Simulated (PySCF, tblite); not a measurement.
# 4-chloro-1-butene (C₄H₇Cl): isotopologues and vibrational averages

Aim: rotational constants, zero-point energies and shieldings of isotopologues of 4-chloro-1-butene (C₄H₇Cl) (`C=CCCCl`).

Computed with tblite 0.8.0 (tight binding) and PySCF 2.14.0 (DFT, with response routines of our own); each step states its level. Atoms count from 0 throughout.

## (1) The starting structure

12 atoms, charge 0, multiplicity 1; geometry from: force field or distance geometry start.

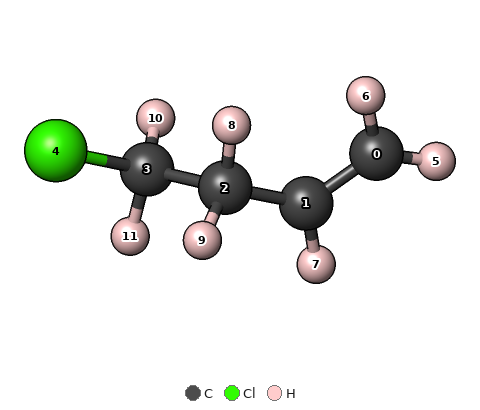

The starting geometry (carbon dark grey, chlorine green, hydrogen pink), atoms numbered.

## (2) GFN2-xTB relaxation, lowest of a short conformer search

Job settings and geometry (Å):

```
{"job": {"xc": "GFN2-xTB", "basis": "xTB", "kind": "relax"}, "charge": 0, "multiplicity": 1}
C      1.707600     1.047700    -0.304200
C      0.986400     0.110100     0.285200
C     -0.446600     0.145700     0.382900
C     -1.163900    -0.993900    -0.311000
Cl    -2.923400    -0.699600    -0.056100
H      2.725000     1.095800    -0.397400
H      1.077800     1.861000    -0.759300
H      1.599900    -0.699400     0.799200
H     -0.835900     1.068800    -0.151400
H     -0.896200     0.198800     1.438200
H     -0.891500    -1.174100    -1.353500
H     -0.934600    -1.963500     0.323300
```

On the command line:

```bash
OMP_NUM_THREADS=1 python ens_run.py task.json out
```

This one command runs the whole study; its stages follow in the order run.

Log:

```text
step      E/eV     max force
  0    -452.42406    3.581
  1    -452.80900    1.373
  2    -452.85704    1.027
  3    -452.89167    0.532
  4    -452.91788    0.391
  5    -452.93828    0.348
  6    -452.94969    0.323
  7    -452.96359    0.287
  8    -452.96995    0.214
  9    -452.97420    0.173
 10    -452.97796    0.177
 11    -452.98222    0.166
 12    -452.98604    0.144
 13    -452.98898    0.124
 14    -452.99119    0.116
 15    -452.99312    0.120
 16    -452.99477    0.098
 17    -452.99616    0.098
 18    -452.99751    0.115
 19    -452.99891    0.119
 20    -453.00016    0.096
 21    -453.00097    0.061
 22    -453.00141    0.052
 23    -453.00175    0.066
 24    -453.00217    0.062
 25    -453.00260    0.053
 26    -453.00297    0.059
 27    -453.00326    0.050
 28    -453.00353    0.053
 29    -453.00381    0.043
 30    -453.00403    0.039
 31    -453.00415    0.029
 32    -453.00423    0.022
 33    -453.00430    0.023
 34    -453.00439    0.028
 35    -453.00448    0.030
 36    -453.00454    0.019
 37    -453.00457    0.016
 38    -453.00461    0.016
 39    -453.00464    0.022
 40    -453.00468    0.021
 41    -453.00472    0.017
 42    -453.00476    0.021
 43    -453.00481    0.026
 44    -453.00488    0.029
 45    -453.00495    0.021
 46    -453.00501    0.021
 47    -453.00508    0.026
 48    -453.00519    0.036
 49    -453.00531    0.037
 50    -453.00541    0.024
 51    -453.00546    0.019
 52    -453.00551    0.024
 53    -453.00556    0.027
 54    -453.00560    0.018
 55    -453.00562    0.014
 56    -453.00564    0.012
 57    -453.00565    0.013
 58    -453.00566    0.010
 59    -453.00566    0.003
```

The energy fell by 0.582 eV, and the atoms moved 0.14 Å (root mean square).

## (3) Tight optimisation and Hessian

Job settings and geometry (Å):

```
{"job": {"xc": "B3LYP", "basis": "pcSseg-1", "grid": 2, "temperatures": [200, 500], "kind": "geom"}, "charge": 0, "multiplicity": 1}
C      1.703400     1.053502    -0.327362
C      0.960968     0.150711     0.284005
C     -0.531642     0.217760     0.393096
C     -1.162126    -1.015810    -0.240180
Cl    -2.939984    -0.968037    -0.082781
H      2.775516     0.971246    -0.377549
H      1.268806     1.920568    -0.797116
H      1.419431    -0.711554     0.750520
H     -0.905239     1.116647    -0.099410
H     -0.817751     0.260016     1.447679
H     -0.939930    -1.068381    -1.305970
H     -0.826654    -1.929411     0.250961
```

Log:

```text
step   0  E = -16784.0214049 eV  max force = 0.75176
step   1  E = -16784.0538131 eV  max force = 0.19403
step   2  E = -16784.0529252 eV  max force = 0.08281
step   3  E = -16784.0555337 eV  max force = 0.04697
step   4  E = -16784.0555940 eV  max force = 0.05788
step   5  E = -16784.0560039 eV  max force = 0.00526
step   6  E = -16784.0560285 eV  max force = 0.00256
step   7  E = -16784.0560318 eV  max force = 0.00216
step   8  E = -16784.0560325 eV  max force = 0.00126
step   9  E = -16784.0560325 eV  max force = 0.00126
step  10  E = -16784.0560326 eV  max force = 0.00016
harmonic wavenumbers (cm-1): 88.2 100.3 220.8 325.6 441.4 628.9 739.6 786.7 937.8 956.6 981.5 1033.6 1043.4 1104.9 1212.7 1260.4 1303.3 1326.7 1353.7 1446.5 1481.1 1487.2 1705.4 3022.9 3072.0 3074.8 3113.9 3122.3 3136.1 3205.7
```

Run time: 12 min. Hardware: 1 thread of Arm Neoverse V1, shared host; peak memory 0.64 GiB.

## (4) Displacements along the modes, parent

Job settings and geometry (Å):

```
{"job": {"xc": "B3LYP", "basis": "pcSseg-1", "grid": 2, "temperatures": [200, 500], "kind": "vib", "mass_numbers": [12, 12, 12, 12, 35, 1, 1, 1, 1, 1, 1, 1]}, "charge": 0, "multiplicity": 1}
C      1.717348     1.040751    -0.350414
C      0.968290     0.169025     0.318790
C     -0.533293     0.213245     0.414067
C     -1.165313    -1.002419    -0.258053
Cl    -2.978140    -1.004368    -0.077032
H      2.801111     0.955040    -0.378883
H      1.276240     1.879671    -0.887710
H      1.458257    -0.653777     0.844156
H     -0.919228     1.128469    -0.048405
H     -0.839674     0.229735     1.468360
H     -0.964353    -1.018694    -1.330915
H     -0.816452    -1.939421     0.181929
```

Log:

```text
mode    cm-1    km/mol   phi_rrr   E(+)/cm-1  E(-)/cm-1
  1     88.21     0.34       4.7      17.86      17.65
  2    100.29     2.17      -8.1      19.48      20.36
  3    220.78     1.60       9.4      41.31      40.45
  4    325.59     3.20     -31.4      57.65      59.83
  5    441.38     3.14     -40.3      78.44      81.48
  6    628.87    15.15     -15.4     113.78     114.95
  7    739.64    52.96    -145.4     128.13     138.56
  8    786.65     5.80     -11.9     142.62     143.41
  9    937.82     0.79     -94.6     165.89     172.72
 10    956.57    44.41      -5.6     174.11     174.33
 11    981.50     4.33     -41.8     175.50     178.35
 12   1033.63    18.24       1.3     187.31     187.29
 13   1043.44     2.61    -275.1     178.33     198.09
 14   1104.87     1.89      28.7     200.26     198.15
 15   1212.65     0.49      47.9     220.15     216.63
 16   1260.45    16.70       7.3     227.63     227.05
 17   1303.33     0.61      -8.2     234.60     235.03
 18   1326.75     1.86      63.3     241.46     236.92
 19   1353.73    15.14      16.8     244.58     243.34
 20   1446.49     2.16      63.4     262.88     258.25
 21   1481.10     2.45      57.0     268.74     264.60
 22   1487.19     7.55      45.1     269.41     266.17
 23   1705.42     6.67     348.4     320.04     294.97
 24   3022.86     9.26    1498.9     601.54     493.87
 25   3071.96     5.81    -822.6     525.27     584.38
 26   3074.76    13.83    -391.5     541.00     569.17
 27   3113.95    15.29   -1185.0     521.46     606.58
 28   3122.32     2.96   -1176.7     521.97     606.56
 29   3136.08     9.58     283.0     577.44     557.04
 30   3205.75    10.57    -582.0     559.22     601.03
```

Wall time 12 min (1 thread of Arm Neoverse V1, shared host); peak memory 0.75 GiB.

## (5) Displacements along the modes, 2H at atom 8

The job, as its differences from that of step 4:

```diff
@@ -1,2 +1,2 @@
-{"job": {"xc": "B3LYP", "basis": "pcSseg-1", "grid": 2, "temperatures": [200, 500], "kind": "vib", "mass_numbers": [12, 12, 12, 12, 35, 1, 1, 1, 1, 1, 1, 1]}, "charge": 0, "multiplicity": 1}
+{"job": {"xc": "B3LYP", "basis": "pcSseg-1", "grid": 2, "temperatures": [200, 500], "kind": "vib", "mass_numbers": [12, 12, 12, 12, 35, 1, 1, 1, 2, 1, 1, 1]}, "charge": 0, "multiplicity": 1}
 C      1.717348     1.040751    -0.350414
```

Log:

```text
mode    cm-1    km/mol   phi_rrr   E(+)/cm-1  E(-)/cm-1
  1     85.80     0.34      -4.6      17.34      17.47
  2     99.65     2.16       7.9      20.12      19.26
  3    218.27     1.58     -10.6      39.91      40.83
  4    324.16     3.17      30.9      59.56      57.43
  5    414.94     2.58      39.9      76.66      73.69
  6    620.56    14.36     -11.1     112.41     113.31
  7    712.72     9.96     -30.2     127.90     130.00
  8    746.15    49.85    -101.7     130.82     138.15
  9    860.67     0.18     -52.9     153.42     157.23
 10    955.70    43.50       6.5     174.03     173.72
 11    967.43     4.48     -64.4     172.07     176.53
 12    982.03     1.86      99.4     180.48     173.27
 13   1034.09    16.88       0.1     187.46     187.52
 14   1072.50     3.57     -77.1     190.52     196.02
 15   1114.22     1.99     -23.0     199.90     201.55
 16   1205.13     0.95      23.0     218.14     216.54
 17   1270.76    12.33       1.2     229.42     229.21
 18   1323.15     0.62     -66.2     236.06     240.88
 19   1334.30    18.86      52.4     242.39     238.57
 20   1342.21     7.13      -4.2     241.71     242.11
 21   1444.03     3.22      72.8     262.81     257.50
 22   1485.15     2.68     106.4     271.36     263.67
 23   1703.63     6.72     353.1     319.90     294.48
 24   2252.50     4.78    1231.0     452.75     364.36
 25   3035.28     8.76    1931.4     621.31     482.70
 26   3073.65    14.54    1354.5     604.69     507.33
 27   3113.08    13.38    1327.3     611.94     516.62
 28   3122.28     2.94   -1190.6     521.51     607.10
 29   3134.61     6.89    -327.4     555.41     579.00
 30   3205.72    10.33    -583.0     559.18     601.07
```

Wall time 13 min (1 thread of Arm Neoverse V1, shared host); peak memory 0.65 GiB.

## (6) Vibrational averages by isotopologue

Job settings and geometry (Å):

```
{"job": {"xc": "B3LYP", "basis": "pcSseg-1", "grid": 2, "temperatures": [200, 500], "kind": "iso"}, "charge": 0, "multiplicity": 1}
C      1.717348     1.040751    -0.350414
C      0.968290     0.169025     0.318790
C     -0.533293     0.213245     0.414067
C     -1.165313    -1.002419    -0.258053
Cl    -2.978140    -1.004368    -0.077032
H      2.801111     0.955040    -0.378883
H      1.276240     1.879671    -0.887710
H      1.458257    -0.653777     0.844156
H     -0.919228     1.128469    -0.048405
H     -0.839674     0.229735     1.468360
H     -0.964353    -1.018694    -1.330915
H     -0.816452    -1.939421     0.181929
```

Log:

```text
parent
  Be/MHz 19122.237 1404.74 1390.327
  B0/MHz 18980.174 1395.489 1380.725
  ZPE/cm-1 21857.0
  <sigma>(0 K)/ppm 49.502 31.547 130.042 121.616 786.264 25.732 25.606 25.215 28.585 28.354 27.619 27.470
2H at atom 8
  Be/MHz 17951.022 1403.187 1382.291
  B0/MHz 17799.636 1394.326 1373.134
  ZPE/cm-1 21127.2
  <sigma>(0 K)/ppm 49.556 31.576 130.454 121.687 786.585 25.732 25.608 25.218 28.715 28.373 27.625 27.475
```

Rotational constants (MHz) at equilibrium and in the ground state:

```
isotopologue                       Be                       B0  zero-point change (cm⁻¹)
      parent  19122.2, 1404.7, 1390.3  18980.2, 1395.5, 1380.7                       0.0
2H at atom 8  17951.0, 1403.2, 1382.3  17799.6, 1394.3, 1373.1                    -729.8
```

Shieldings of the first species (ppm): at equilibrium, the vibrational parts at 0 K, and the averages:

```
atom  equilibrium  anharmonic  harmonic     0 K   200 K   500 K
  C0        54.11       -0.01     -4.60   49.50   49.35   48.76
  C1        36.10       -0.15     -4.40   31.55   31.39   30.73
  C2       135.65       -1.46     -4.16  130.04  130.44  131.02
  C3       126.10       -1.57     -2.92  121.62  121.36  120.51
 Cl4       811.10       -4.61    -20.23  786.26  783.58  774.53
  H5        26.23       -0.02     -0.48   25.73   25.71   25.65
  H6        26.11        0.02     -0.52   25.61   25.61   25.59
  H7        25.72       -0.02     -0.48   25.22   25.20   25.14
  H8        29.29       -0.18     -0.53   28.59   28.56   28.47
  H9        29.08       -0.18     -0.54   28.35   28.35   28.32
 H10        28.30       -0.16     -0.52   27.62   27.61   27.54
 H11        28.14       -0.15     -0.52   27.47   27.46   27.41
```

Isotope effects on the shieldings at 0 K (ppb; positive means more shielded):

```
atom  2H at atom 8
  C0            54
  C1            29
  C2           412
  C3            72
 Cl4           321
  H5             1
  H6             2
  H7             2
  H8           129
  H9            19
 H10             6
 H11             5
```

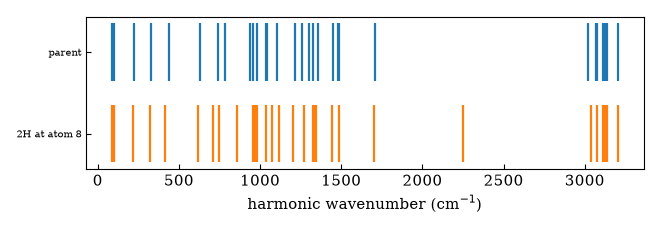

Harmonic wavenumbers of each isotopologue.

## (7) Tight optimisation and Hessian

Job settings and geometry (Å):

```
{"job": {"xc": "B3LYP", "basis": "pcSseg-1", "grid": 0, "temperatures": [200, 500], "kind": "geom"}, "charge": 0, "multiplicity": 1}
C      1.703400     1.053502    -0.327362
C      0.960968     0.150711     0.284005
C     -0.531642     0.217760     0.393096
C     -1.162126    -1.015810    -0.240180
Cl    -2.939984    -0.968037    -0.082781
H      2.775516     0.971246    -0.377549
H      1.268806     1.920568    -0.797116
H      1.419431    -0.711554     0.750520
H     -0.905239     1.116647    -0.099410
H     -0.817751     0.260016     1.447679
H     -0.939930    -1.068381    -1.305970
H     -0.826654    -1.929411     0.250961
```

Log:

```text
step   0  E = -16783.0669618 eV  max force = 0.82433
step   1  E = -16783.1051602 eV  max force = 0.16100
step   2  E = -16783.1068004 eV  max force = 0.14756
step   3  E = -16783.1095038 eV  max force = 0.07325
step   4  E = -16783.1098018 eV  max force = 0.01815
step   5  E = -16783.1098227 eV  max force = 0.01141
step   6  E = -16783.1098247 eV  max force = 0.01166
step   7  E = -16783.1098247 eV  max force = 0.01166
step   8  E = -16783.1098248 eV  max force = 0.01164
harmonic wavenumbers (cm-1): 101.3 118.2 218.1 329.9 443.7 628.8 734.6 789.9 949.5 953.9 976.1 1029.6 1059.2 1107.6 1205.7 1256.9 1302.1 1330.0 1350.3 1446.9 1478.6 1495.0 1740.2 3011.4 3061.4 3081.7 3093.0 3116.9 3133.3 3207.7
```

Run time: 5.7 min. Hardware: 1 thread of Arm Neoverse V1, shared host; peak memory 0.45 GiB.

This input is unsound on purpose: integration grid far too coarse.

## (8) Displacements along the modes

Job settings and geometry (Å):

```
{"job": {"xc": "B3LYP", "basis": "pcSseg-1", "grid": 0, "temperatures": [200, 500], "kind": "vib", "mass_numbers": [12, 12, 12, 12, 35, 1, 1, 1, 1, 1, 1, 1]}, "charge": 0, "multiplicity": 1}
C      1.727153     1.064358    -0.323804
C      0.968552     0.157867     0.290169
C     -0.525411     0.204027     0.375472
C     -1.170648    -1.018020    -0.245524
Cl    -2.986184    -0.988630    -0.025179
H      2.811863     0.984384    -0.341633
H      1.289481     1.934373    -0.815647
H      1.456375    -0.692923     0.775876
H     -0.903856     1.109754    -0.114561
H     -0.834060     0.264463     1.430003
H     -0.997432    -1.072049    -1.323263
H     -0.831040    -1.950346     0.213984
```

Log:

```text
mode    cm-1    km/mol   phi_rrr   E(+)/cm-1  E(-)/cm-1
  1    101.29     2.49       5.8      13.79      25.17
  2    118.16     0.21      54.1      12.62      32.31
  3    218.15     1.71      24.9      29.99      51.42
  4    329.91     3.28     -33.3      56.33      62.83
  5    443.73     3.30     -47.8      81.50      79.01
  6    628.81    14.30      -1.2     118.56     109.71
  7    734.64    50.84    -107.3     126.56     138.24
  8    789.92     6.31     -15.6     143.45     143.16
  9    949.52    25.25      34.0     177.31     166.62
 10    953.88    27.96     -27.2     174.27     170.96
 11    976.12     4.52     -58.0     163.95     188.26
 12   1029.56    11.66      28.5     192.15     182.07
 13   1059.16     2.91    -340.2     177.58     204.91
 14   1107.59     3.05      45.2     199.12     200.23
 15   1205.65     0.14      63.5     217.85     216.65
 16   1256.89    16.02       3.0     228.36     225.15
 17   1302.09     0.12     -17.8     231.27     238.03
 18   1329.95     4.39      62.1     246.17     233.09
 19   1350.29    13.48      19.3     241.81     244.97
 20   1446.93     2.71      80.7     264.71     256.83
 21   1478.56     9.12    -126.5     262.70     271.29
 22   1495.02     0.44     149.9     274.23     264.79
 23   1740.23     6.75     313.7     324.05     302.81
 24   3011.41    11.33    1596.3     603.70     491.30
 25   3061.36     4.57   -1450.6     501.95     609.96
 26   3081.72    14.13   -1182.7     514.69     600.47
 27   3092.96    22.63    1515.0     615.31     509.44
 28   3116.95     5.30   -1364.7     516.73     613.43
 29   3133.31    11.70    -133.5     561.41     573.13
 30   3207.74    11.90   -1073.3     542.41     620.58
```

Wall time 6.8 min (1 thread of Arm Neoverse V1, shared host); peak memory 0.59 GiB.

This input is unsound on purpose: integration grid far too coarse.

## (9) Displacements along the modes

The job, as its differences from that of step 8:

```diff
@@ -1,2 +1,2 @@
-{"job": {"xc": "B3LYP", "basis": "pcSseg-1", "grid": 0, "temperatures": [200, 500], "kind": "vib", "mass_numbers": [12, 12, 12, 12, 35, 1, 1, 1, 1, 1, 1, 1]}, "charge": 0, "multiplicity": 1}
+{"job": {"xc": "B3LYP", "basis": "pcSseg-1", "grid": 0, "temperatures": [200, 500], "kind": "vib", "mass_numbers": [12, 12, 12, 12, 35, 1, 1, 1, 2, 1, 1, 1]}, "charge": 0, "multiplicity": 1}
 C      1.727153     1.064358    -0.323804
```

Log:

```text
mode    cm-1    km/mol   phi_rrr   E(+)/cm-1  E(-)/cm-1
  1     99.66     2.43     -13.1      24.38      13.56
  2    114.80     0.27     -42.6      28.21      15.87
  3    216.18     1.67     -25.3      49.71      30.87
  4    328.53     3.32      32.5      63.07      55.61
  5    417.81     2.57      46.0      76.33      74.80
  6    617.64    13.06      -0.9     117.80     106.47
  7    714.89    19.72     -38.7     126.32     131.63
  8    745.93    38.46     -42.9     131.46     137.42
  9    866.82     0.69     -72.2     158.20     154.82
 10    951.42    52.73      69.8     176.95     169.79
 11    966.29     3.48     -48.9     163.84     184.84
 12    983.06     1.08     -76.5     176.62     177.46
 13   1030.33    10.75      29.9     191.93     182.45
 14   1079.94     5.20    -102.3     188.49     200.81
 15   1121.74     1.93     -37.3     198.48     205.44
 16   1206.97     2.25      31.6     220.34     215.52
 17   1270.07     8.73     -64.9     227.24     230.72
 18   1321.17    20.52      76.3     235.98     240.86
 19   1329.24     0.74      66.7     243.96     235.17
 20   1348.75     7.33     -51.9     244.19     241.99
 21   1444.17     3.46      87.1     264.76     255.88
 22   1492.60     2.36     179.1     275.09     263.63
 23   1738.57     6.78     317.8     323.87     302.40
 24   2249.42     5.71    1133.0     450.25     366.36
 25   3015.72    10.81    1770.3     610.95     487.60
 26   3081.71    14.13    1194.5     600.96     514.24
 27   3091.57    18.15    1664.8     621.50     504.08
 28   3116.94     5.23   -1364.3     516.76     613.39
 29   3132.07     8.91     121.6     572.91     561.48
 30   3207.71    11.71   -1074.1     542.37     620.62
```

Wall time 6.7 min (1 thread of Arm Neoverse V1, shared host); peak memory 0.59 GiB.

This input is unsound on purpose: integration grid far too coarse.

## (10) Vibrational averages by isotopologue, second settings

Job settings and geometry (Å):

```
{"job": {"xc": "B3LYP", "basis": "pcSseg-1", "grid": 0, "temperatures": [200, 500], "kind": "iso"}, "charge": 0, "multiplicity": 1}
C      1.727153     1.064358    -0.323804
C      0.968552     0.157867     0.290169
C     -0.525411     0.204027     0.375472
C     -1.170648    -1.018020    -0.245524
Cl    -2.986184    -0.988630    -0.025179
H      2.811863     0.984384    -0.341633
H      1.289481     1.934373    -0.815647
H      1.456375    -0.692923     0.775876
H     -0.903856     1.109754    -0.114561
H     -0.834060     0.264463     1.430003
H     -0.997432    -1.072049    -1.323263
H     -0.831040    -1.950346     0.213984
```

Log:

```text
parent
  Be/MHz 19664.23 1402.924 1380.924
  B0/MHz 18819.286 1399.506 1384.587
  ZPE/cm-1 21875.8
  <sigma>(0 K)/ppm 49.273 31.622 130.793 121.347 781.806 25.710 25.592 25.221 28.575 28.342 27.607 27.441
2H at atom 8
  Be/MHz 18467.024 1401.298 1373.236
  B0/MHz 17750.981 1397.661 1375.531
  ZPE/cm-1 21150.9
  <sigma>(0 K)/ppm 49.327 31.616 131.172 121.469 782.250 25.712 25.592 25.225 28.694 28.359 27.611 27.445
```

Run time: 19 min. Hardware: 1 thread of Arm Neoverse V1, shared host; peak memory 0.75 GiB. This counts the runs that the step sums up.

These settings are unsound on purpose: integration grid far too coarse. The values are not to be used.

Rotational constants (MHz) at equilibrium and in the ground state:

```
isotopologue                       Be                       B0  zero-point change (cm⁻¹)
      parent  19664.2, 1402.9, 1380.9  18819.3, 1399.5, 1384.6                       0.0
2H at atom 8  18467.0, 1401.3, 1373.2  17751.0, 1397.7, 1375.5                    -724.9
```

Shieldings of the first species (ppm): at equilibrium, the vibrational parts at 0 K, and the averages:

```
atom  equilibrium  anharmonic  harmonic     0 K   200 K   500 K
  C0        54.10       -0.29     -4.54   49.27   49.05   48.19
  C1        36.13       -0.11     -4.40   31.62   31.50   30.90
  C2       136.02       -1.13     -4.09  130.79  131.25  132.16
  C3       125.59       -1.53     -2.72  121.35  121.29  120.88
 Cl4       804.43       -1.68    -20.94  781.81  780.46  774.80
  H5        26.22       -0.05     -0.46   25.71   25.69   25.62
  H6        26.06        0.02     -0.49   25.59   25.60   25.59
  H7        25.71       -0.03     -0.46   25.22   25.20   25.15
  H8        29.21       -0.10     -0.53   28.57   28.57   28.55
  H9        28.96       -0.08     -0.54   28.34   28.36   28.38
 H10        28.19       -0.07     -0.50   27.61   27.62   27.62
 H11        28.05       -0.10     -0.51   27.44   27.44   27.41
```

Isotope effects on the shieldings at 0 K (ppb; positive means more shielded):

```
atom  2H at atom 8
  C0            54
  C1            -5
  C2           379
  C3           121
 Cl4           444
  H5             2
  H6             0
  H7             4
  H8           119
  H9            17
 H10             4
 H11             4
```

## (11) Outcome

```
                   quantity                        value
                point group                           C1
    B0 of the first species  18980.2, 1395.5, 1380.7 MHz
          zero-point energy                   21857 cm⁻¹
zero-point change of σ(Cl4)                   -24.83 ppm
```

**Reading.** Zero-point motion changes the shielding of Cl4 most, by -24.83 ppm. The largest secondary isotope effect is 412 ppb on C2, 1 bond from the change (2H at atom 8). The job flags a low mode; perturbation theory is less sure for low modes. Internal rotors are held in one well.
